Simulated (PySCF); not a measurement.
# C5H10N2OSi (SMILES COCc1cncn1[SiH3]): what the fields show

The calculation's input:

```
{"job": {"kind": "nmr", "xc": "PBE0", "basis": "pcSseg-1"}, "charge": 0, "multiplicity": 1}
C     -1.507834     0.026035     0.323667
O     -0.617390    -0.522683    -0.609996
C     -0.393807     0.295247    -1.734346
C      0.445884     1.475362    -1.388524
C      0.397546     2.806952    -1.720940
N      1.442831     3.482478    -1.150314
C      2.106564     2.582474    -0.476457
N      1.558561     1.326583    -0.576440
Si     2.099609    -0.142198     0.287374
H     -2.517232     0.148377    -0.111652
H     -1.168193     1.011185     0.693738
H     -1.570175    -0.670701     1.170236
H      0.115630    -0.350620    -2.468966
H     -1.342070     0.632601    -2.191978
H     -0.337099     3.307617    -2.351470
H      3.002411     2.769209     0.117638
H      3.483003     0.212467     0.718961
H      2.139940    -1.298147    -0.644014
H      1.273322    -0.414135     1.493277
```

Command:

```sh
OMP_NUM_THREADS=1 python probes_run.py task.json out
```

Geometry: PBE0-D3(BJ)/def2-SVP.

Level of theory: PySCF, PBE0/pcSseg-1, SCF density, gas phase, non-relativistic.

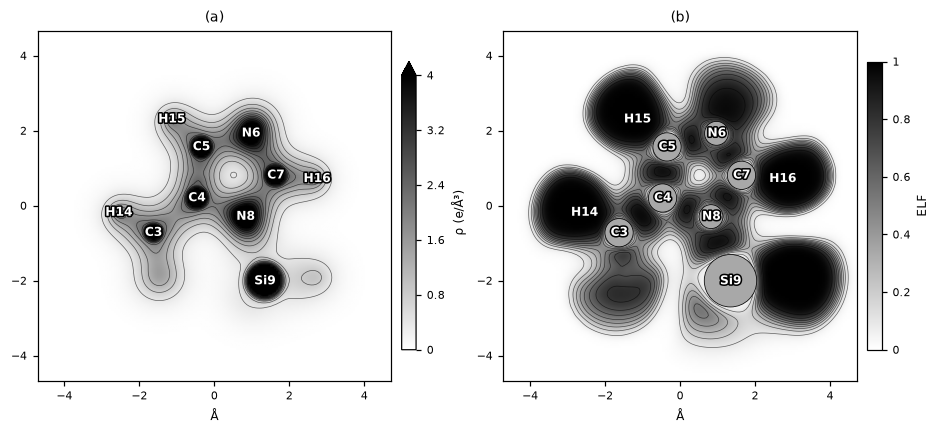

Figure 1. (a) total electron density; (b) electron localisation function on the plane of atoms C4, N8 and Si9. Grey discs cover the atomic cores in the ELF map.

What does the map show?

The section cuts through C, N, Si and H sites.
C–N (1.31 Å): the density is about 2.6 e/Å³ at the midpoint; the ELF peaks at about 0.90 between the atoms: a covalent bond.
C–C (1.37 Å): ρ at the midpoint is about 2.1 e/Å³; the ELF peaks at about 0.95 between the atoms: a covalent bond.
Si–N (1.79 Å): ρ is about 0.97 e/Å³ halfway; the ELF peaks at about 0.95 between the atoms, as expected for a polar covalent bond.
C–H (1.09 Å): ρ at the midpoint is about 2 e/Å³; the ELF climbs to about 1 towards the hydrogen, as it does in any bond to H (a covalent bond by its length).
C–N (1.37 Å): ρ is about 2.3 e/Å³ halfway; the ELF peaks at about 0.90 between the atoms, as expected for a covalent bond.
The ELF also peaks beside O2 and N6, away from the bonds: lone-pair regions.

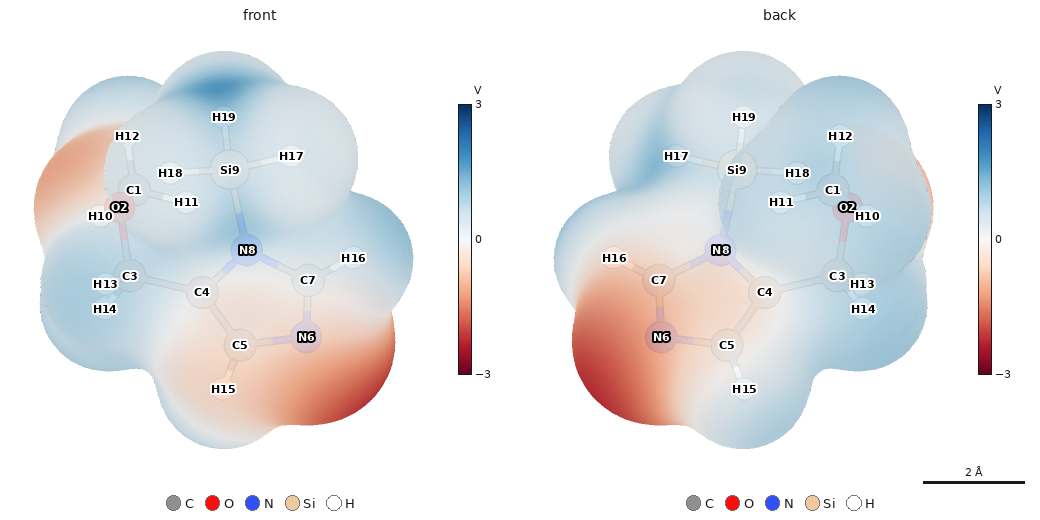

Figure 2. The electrostatic potential painted on the density surface at 0.002 e/bohr³, seen from the front and from behind; red is negative and blue positive.

Where is the surface potential most negative and most positive?

The most negative region (about −2.2 V) lies over N6, the most positive (about +1.6 V) over Si9. N6 is a likely acceptor of a hydrogen bond.

Time and hardware: the PBE0/pcSseg-1 NMR shielding run behind this (19 atoms in its input) needed 83 s of wall time on one thread of Arm Neoverse N1, with a peak memory of 0.98 GiB. The host was shared with other jobs.
